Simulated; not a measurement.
**H on Mg(0001): change of the work function**

Wanted: Δφ(θ) for H/Mg(0001), starting from the fcc site.

Calculated with an electronic-structure code; plane-wave DFT, PBE, built-in PAW.

## (1) The structure

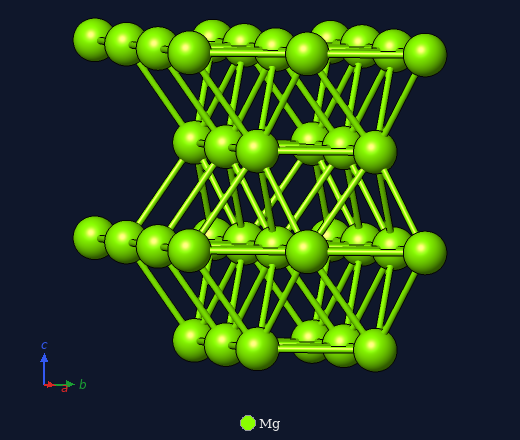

Start, viewed from the side, with the c axis up; magnesium green. 3×2×1 cells are drawn. Some periodic images of atoms are drawn too.

The cell holds 4 atoms: 4 Mg. Its edges and angles: a = 3.210 Å, b = 3.210 Å, c = 25.820 Å, α = 90.0°, β = 90.0°, γ = 60.0°. Vacuum lies along c.

## (2) The clean slab

The bare slab comes first, as the zero from which every change is counted. The two lowest layers are held at bulk places and the upper ones relax. The dipole correction removes the false field that a one-sided slab makes across the periodic vacuum, so each face gets a flat vacuum level of its own.

File input.yaml:

```yaml
crystal:
  lattice:
    - [3.21, 0.0, 0.0]
    - [1.605, 2.7799415461, 0.0]
    - [0.0, 0.0, 25.81956]
  atoms:
    - { symbol: Mg, position: [0.6666666667, 0.6666666667, 0.3485729424] }
    - { symbol: Mg, position: [0.0, 0.0, 0.4495243141] }
    - { symbol: Mg, position: [0.6666666667, 0.6666666667, 0.5504756859] }
    - { symbol: Mg, position: [0.0, 0.0, 0.6514270576] }
kpoints:
  mp_grid: { grid: [12, 12, 1] }
hamiltonian:
  xc: pbe
scf:
  occupations: { method: fermi_dirac, width: 0.1 }
  convergence: { dr2_threshold: 1.0e-08 }
efield:
  axis: 3
  dipole_correction: true
  ramp_position: 0.97
  ramp_width: 0.06
relax:
  f_tol: 0.02
  max_steps: 60
  constraints: [{ sites: [0, 1] }]
output:
  write_potential: true
  write_density: true
  volumetric_format: npy
```

Command:

```bash
$ dft run input.yaml --threads 4 --pin off --max-ram 16384MiB --backend cpu --events-out ev --progress --plain --runs-dir out
```

Numbers of over 12 decimals in the logs are rounded to 6 here.

What it wrote:

```text
Engine: dft, aarch64-unknown-linux-gnu
Pseudopotentials: kind: paw
Pseudopotential: Mg, paw, valence charge 10, recommended cutoff 420 eV (normal), Mg.paw
Functional definition: PBE
  parameter kappa = 0.804
  parameter beta = 0.066725
  exchange = pbe_x(kappa = kappa, mu = beta*pi^2/3)
  correlation = pbe_c(beta = beta)
Crystal: 4 atoms, lattice volume = 230.404 Å³
Basis set: ecut = 420 eV, 4575 PW (Γ), exchange–correlation on 48×48×360 points (8 copies of the dense FFT grid, shifted against one another)
Bands: 24, of which v1, the nominal top of the filled ones, is band 20 counted from 1 (19 counted from 0)
Symmetry: 6 space group operations
k-points: 19 of 144 (time reversal used)
Non-local potential: Mg, projectors of the file, l = 0: 3, l = 1: 2, l = 2: 1
PAW form: soft (Blöchl's): semilocal exchange-correlation on the pseudo side does not see the compensation charge
PAW one-centre angular grid: Mg, 110 points (default); XC on 64 Gauss nodes
Initial density: superposition of atomic densities (neutral atoms: chi_scale 0, normalization atom), corrected by the library's trained network
Initial wavefunctions: pseudopotential atomic-orbital guess
Functional: x = pbe(κ = 0.804, μ = 0.219515), c = pbe(β = 0.066725)
SCF iter   1: F=—  HF=-7694.613554 eV  |F-HF|=—  |Δ(HF+E_count)|=         —  Δρ=7.47e-4  dr2=5.39e-3  ethr=1.77e-3  p=0.000 e·Å  D=2.46e-14 V/Å  ΔV_dip=-0.00 eV  dr2_dipole=1.19e-8  V_vac-E_F(+/−)=3.79/3.79 eV  ⟨swp⟩=8.1  Hψ=2477  notcnv=0
efield: sawtooth ramp at fractional position 0.9700 (set: `efield.ramp_position`, or a place that a band, a saddle search or an elastic batch's reference lends), width 0.0600; the density the first Hamiltonian is built on has a dipole p = 0.000 e·Å; the dipole correction subtracts the counter field D = 2.46e-14 V/Å, which shifts the + side's vacuum level by -0.00 eV against the − side's; the planar-averaged density in the ramp window peaks in size at 1.5e-5 e/Å³
preconditioner: auto → LDOS  [metal: Δε(μ)=0.163 eV  Ē_g=4.548 eV  σ=0.100 eV  W_gap=0.39  n_scr=16 (ndim 8)  ℏωp=6.9 eV  f_vac=0.528  D(μ)=2.23/eV (n_scr^D=10)  β→1.0]
SCF iter   2: F=—  HF=-7694.613895 eV  |F-HF|=—  |Δ(HF+E_count)|=   3.41e-4  Δρ=2.82e-4  dr2=3.90e-4  ethr=1.35e-5  p=0.000 e·Å  D=1.21e-5 V/Å  ΔV_dip=-0.00 eV  dr2_dipole=1.36e-8  V_vac-E_F(+/−)=3.82/3.82 eV  ⟨swp⟩=2.1  Hψ=706  notcnv=0
SCF iter   3: F=—  HF=-7694.613927 eV  |F-HF|=—  |Δ(HF+E_count)|=   3.18e-5  Δρ=9.30e-5  dr2=4.23e-5  ethr=9.74e-7  p=-0.000 e·Å  D=-5.78e-8 V/Å  ΔV_dip=0.00 eV  dr2_dipole=1.56e-10  V_vac-E_F(+/−)=3.80/3.80 eV  ⟨swp⟩=2.3  Hψ=617  notcnv=0
SCF iter   4: F=—  HF=-7694.613950 eV  |F-HF|=—  |Δ(HF+E_count)|=   2.27e-5  Δρ=2.68e-5  dr2=4.91e-6  ethr=1.06e-7  p=-0.000 e·Å  D=-1.87e-7 V/Å  ΔV_dip=0.00 eV  dr2_dipole=4.57e-11  V_vac-E_F(+/−)=3.79/3.79 eV  ⟨swp⟩=2.0  Hψ=527  notcnv=0
SCF iter   5: F=—  HF=-7694.613928 eV  |F-HF|=—  |Δ(HF+E_count)|=   2.16e-5  Δρ=6.90e-6  dr2=4.91e-7  ethr=1.23e-8  p=-0.000 e·Å  D=-1.87e-7 V/Å  ΔV_dip=0.00 eV  dr2_dipole=4.51e-11  V_vac-E_F(+/−)=3.79/3.79 eV  ⟨swp⟩=2.1  Hψ=509  notcnv=0
SCF iter   6: F=—  HF=-7694.613928 eV  |F-HF|=—  |Δ(HF+E_count)|=   2.89e-7  Δρ=1.60e-6  dr2=2.03e-8  ethr=1.23e-9  p=-0.000 e·Å  D=-9.95e-8 V/Å  ΔV_dip=0.00 eV  dr2_dipole=1.03e-12  V_vac-E_F(+/−)=3.79/3.79 eV  ⟨swp⟩=2.0  Hψ=530  notcnv=0
SCF iter   7: F=-7694.613928 eV  HF=-7694.613928 eV  |F-HF|=7.70e-10  |Δ(HF+E_count)|=   7.81e-9  Δρ=3.80e-7  dr2=3.37e-10  ethr=2.50e-11  p=-0.000 e·Å  D=-9.49e-9 V/Å  ΔV_dip=0.00 eV  dr2_dipole=6.65e-13  V_vac-E_F(+/−)=3.79/3.79 eV  ⟨swp⟩=8.7  Hψ=2636  notcnv=0
SCF 1 converged in 7 iterations: F = -7694.613928 eV  dr2 = 3.37e-10
  greatest PAW one-centre occupation: 1.000 electrons in one spin orbital (limit 2), on the Mg atom at site 2 (counted from 0), in its partial waves of l = 0
relax step   1: F+E_penalty+E_count = -7694.61392834 eV  Δ(F+E_penalty+E_count) = +0.000e0 eV  max|allowed force component| = 4.415e-2 eV/Å  Δτ_max = 0.0000 Å  (7 SCF iters, accepted)
Initial density: handed on by an earlier stage of this run
Initial wavefunctions: those handed on with the density
iter 1 solved again at ethr=7.55e-6 eV; its pass at ethr=3.10e-3 eV (dr2=3.02e-3 eV) is discarded
SCF iter   1: F=—  HF=-7694.614720 eV  |F-HF|=—  |Δ(HF+E_count)|=         —  Δρ=2.19e-4  dr2=9.85e-4  ethr=7.55e-6  p=-0.000 e·Å  D=-2.58e-8 V/Å  ΔV_dip=0.00 eV  dr2_dipole=5.18e-5  V_vac-E_F(+/−)=3.79/3.79 eV  ⟨swp⟩=2.3  Hψ=1585  notcnv=0
efield: sawtooth ramp at fractional position 0.9700 (set: `efield.ramp_position`, or a place that a band, a saddle search or an elastic batch's reference lends), width 0.0600; the density the first Hamiltonian is built on has a dipole p = -0.000 e·Å; the dipole correction subtracts the counter field D = -2.58e-8 V/Å, which shifts the + side's vacuum level by +0.00 eV against the − side's; the planar-averaged density in the ramp window peaks in size at 3.7e-7 e/Å³
preconditioner: auto → LDOS  [metal: Δε(μ)=0.173 eV  Ē_g=4.535 eV  σ=0.100 eV  W_gap=0.41  n_scr=16 (ndim 8)  ℏωp=6.9 eV  f_vac=0.529  D(μ)=2.24/eV (n_scr^D=10)  β→1.0]
SCF iter   2: F=—  HF=-7694.614661 eV  |F-HF|=—  |Δ(HF+E_count)|=   5.90e-5  Δρ=7.35e-5  dr2=3.77e-5  ethr=2.46e-6  p=-0.000 e·Å  D=-6.75e-5 V/Å  ΔV_dip=0.00 eV  dr2_dipole=1.71e-6  V_vac-E_F(+/−)=3.79/3.79 eV  ⟨swp⟩=2.0  Hψ=503  notcnv=0
SCF iter   3: F=—  HF=-7694.614690 eV  |F-HF|=—  |Δ(HF+E_count)|=   2.95e-5  Δρ=2.08e-5  dr2=3.89e-6  ethr=9.43e-8  p=0.000 e·Å  D=9.60e-5 V/Å  ΔV_dip=-0.00 eV  dr2_dipole=1.73e-10  V_vac-E_F(+/−)=3.79/3.79 eV  ⟨swp⟩=2.0  Hψ=776  notcnv=0
SCF iter   4: F=—  HF=-7694.614664 eV  |F-HF|=—  |Δ(HF+E_count)|=   2.60e-5  Δρ=5.71e-6  dr2=4.02e-7  ethr=9.73e-9  p=0.000 e·Å  D=1.11e-4 V/Å  ΔV_dip=-0.00 eV  dr2_dipole=1.70e-8  V_vac-E_F(+/−)=3.79/3.79 eV  ⟨swp⟩=2.0  Hψ=522  notcnv=0
SCF iter   5: F=-7694.614664 eV  HF=-7694.614664 eV  |F-HF|=2.90e-9  |Δ(HF+E_count)|=   3.01e-8  Δρ=1.43e-6  dr2=7.83e-9  ethr=2.50e-11  p=0.000 e·Å  D=1.31e-4 V/Å  ΔV_dip=-0.00 eV  dr2_dipole=1.09e-9  V_vac-E_F(+/−)=3.79/3.79 eV  ⟨swp⟩=7.8  Hψ=2951  notcnv=0
SCF 2 converged in 5 iterations: F = -7694.614664 eV  dr2 = 7.83e-9
  greatest PAW one-centre occupation: 1.000 electrons in one spin orbital (limit 2), on the Mg atom at site 1 (counted from 0), in its partial waves of l = 0
relax step   2: F+E_penalty+E_count = -7694.61466413 eV  Δ(F+E_penalty+E_count) = -7.358e-4 eV  max|allowed force component| = 1.544e-2 eV/Å  Δτ_max = 0.0287 Å  (5 SCF iters, accepted)
NSCF: frozen V_eff on 19 k-points
the band table was solved once a step of the walk had ended and its energy, with any forces and stress, was formed, with the checks that follow a solve (2497 applications of the Hamiltonian). They found nothing against the state; the energy, forces and stress were not computed again (output.eigenvalues in the input reference)
WARN: The output density's exchange-correlation potential varies sharply where the density is thin. Do not read a vacuum level from v_tot or v_xc, or from such a field of the output density. On a cell that repeats whose density bears no net charge and no dipole along the vacuum's axis use v_es (v_loc + v_h of the components); under efield.dipole_correction with no amplitude use v_es + v_field, which holds any externa [...]
SCF converged after 5 iterations
Free energy (F): -7694.614664 eV
Harris-Foulkes:  -7694.614664 eV  (|F-HF|=2.90e-9)
Internal energy: -7694.543245 eV  (E = F + TS)
E sigma→0 (E₀):  -7694.578954 eV
Entropy (-TS):   -0.071420 eV (-17.855 meV/atom)
Fermi energy:    0.029478 eV
Dipole field:    D = 0.000172 V/Å  (p = 0.000219 e·Å, saw-weighted, corrected)
Work function:   Φ+ = 3.7873 eV   Φ− = 3.7918 eV
Levels:          The Fermi level and band energies are counted from a zero that moves with the ramp; work functions are not
--- Per-component energies (eV) ---
  E_band       = -1655.090313
  E_kinetic    = 297.500953
  E_local      = -32041.579238  (includes V_loc(G=0)·N_el)
  E_nonlocal   = 383.077103
  E_hartree    = 14982.417456
  E_xc         = -112.093321
  E_vxc        = -144.525410  (∫ρ·V_xc dr)
  E_paw        = -1170.697246  (= ΣΔE_a)
  E_vpaw       = -114.398191  (= ΣTr[D̂ρ^β])
  E_aug_tail   = -0.000015  (compensation charges beyond the density's cutoff)
  E_efield     = 0.000000  (sawtooth field / dipole correction)
  E_vefield    = -0.000058  (∫n·V_field dr)
  E_ewald      = 9966.831063
  E_smearing   = -0.071420  (= −TS)
  E_closure    = -0.000000  (closes the sum)
  Σ components = -7694.614664   (vs F -7694.614664, Δ=0.00e0)
--- Forces (eV/Å), atoms counted from 1 ---
  atom   1  Mg    -0.00000000     0.00000000    -0.04352536
  atom   2  Mg     0.00000000    -0.00000000     0.03942650
  atom   3  Mg    -0.00000000     0.00000000    -0.01135302
  atom   4  Mg     0.00000000    -0.00000000     0.01543563
  max |Σ_I F_I| component: 1.63e-5 eV/Å
--- Band table (eV; the first three rows and the last of 19) ---
  k-point 0: bands = [... 16 lower, -6.5118, -5.7358, -4.4563, -2.7079, -0.9499, 1.2324, 2.8336, 3.6962]
  k-point 1: bands = [... 16 lower, -6.3761, -5.6010, -4.3227, -2.5750, -0.8237, 1.3598, 2.9633, 3.8279]
  k-point 2: bands = [... 16 lower, -5.9704, -5.1979, -3.9232, -2.1781, -0.4451, 1.7374, 3.3475, 4.2198]
  k-point 18: bands = [... 16 lower, -0.2640, -0.2571, -0.2503, 0.4095, 0.4203, 0.4303, 1.5893, 2.1911]
--- Relaxed structure (2 steps of the walk, 2 accepted, 0 SCFs on fresh bases) ---
  F+E_penalty+E_count = -7694.61466413 eV   max|allowed force component| = 1.544e-2 eV/Å
  atoms:
    - { symbol: Mg, position: [0.666667, 0.666667, 0.348573] }
    - { symbol: Mg, position: [0.0, 0.0, 0.449524] }
    - { symbol: Mg, position: [0.666667, 0.666667, 0.550673] }
    - { symbol: Mg, position: [0, 0, 0.652538] }
```

Run time: 4.3 s. Hardware: 4 threads of Arm Neoverse V1, shared host; peak memory 0.47 GiB; 15 s of CPU time.

The steps of the relaxation:

```csv
step,energy less that of the first step (eV),largest force component (eV/Å)
1,0.0000,0.0442
2,-0.0007,0.0154
```

Forces are held to the 6 operations that the run works with; a distortion that breaks them can't arise in this run.

The atoms that moved most (Å):

```csv
atom,dx,dy,dz,length
Mg4,0.000,0.000,0.029,0.029
Mg3,0.000,0.000,0.005,0.005
```

The relaxed structure:

```xyz
4
Lattice="3.2100 0.0000 0.0000 1.6050 2.7799 0.0000 0.0000 0.0000 25.8196" Properties=species:S:1:pos:R:3
Mg    3.2100    1.8533    9.0000
Mg    0.0000    0.0000   11.6065
Mg    3.2100    1.8533   14.2181
Mg    0.0000    0.0000   16.8482
```

This step gave:

* energy at zero smearing: -7694.5790 eV
* work function, upper face: 3.787 eV
* dipole along the normal: 2.19e-4 e·Å

Running mean over 2.60652 Å of the planar mean; the ramp of the sawtooth is left out. Electron's electrostatic potential energy less the Fermi level against z:

```csv
z (Å),electron's electrostatic potential energy less the Fermi level (eV)
4,3.79
5,3.78
6,3.64
7,2.60
8,-2.09
9,-4.02
10,-4.04
11,-4.01
12,-3.99
13,-3.98
14,-4.00
15,-3.95
16,-3.97
17,-3.95
18,-1.31
19,2.90
20,3.68
21,3.78
22,3.79
```

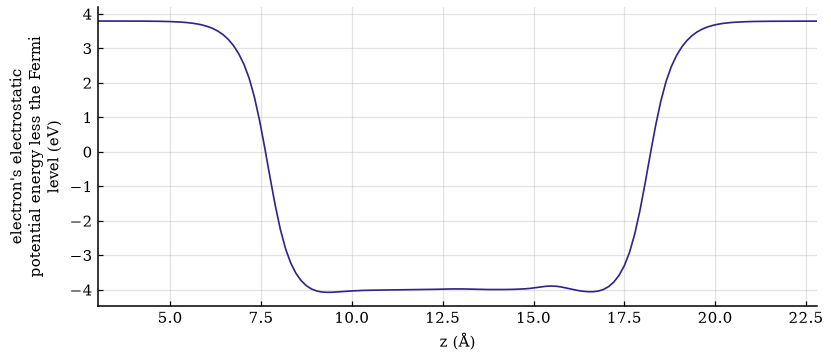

Electron's electrostatic potential energy less the Fermi level against z.

The relaxation took 2 steps and lowered the energy by 7.4e-4 eV; the largest force on the free atoms ends at 0.015 eV/Å.

The work function of the upper face is 3.79 eV.

(Continued in part 2 of 4.)

[Logs are printed without paths, hosts, clocks, repeated set-up lines and the standing remarks that a program may print on its own settings, such as how far it seeks lower states.]

[Hosts, paths, dates, database ids (printed as entryN), source tags and the programs' standing remarks are cut or masked in the printed files.]

[Maps of the electrostatic potential energy from the program leave out the sawtooth potential of an applied field or a dipole correction, so their vacuum need not be flat; planar profiles and work functions include it.]
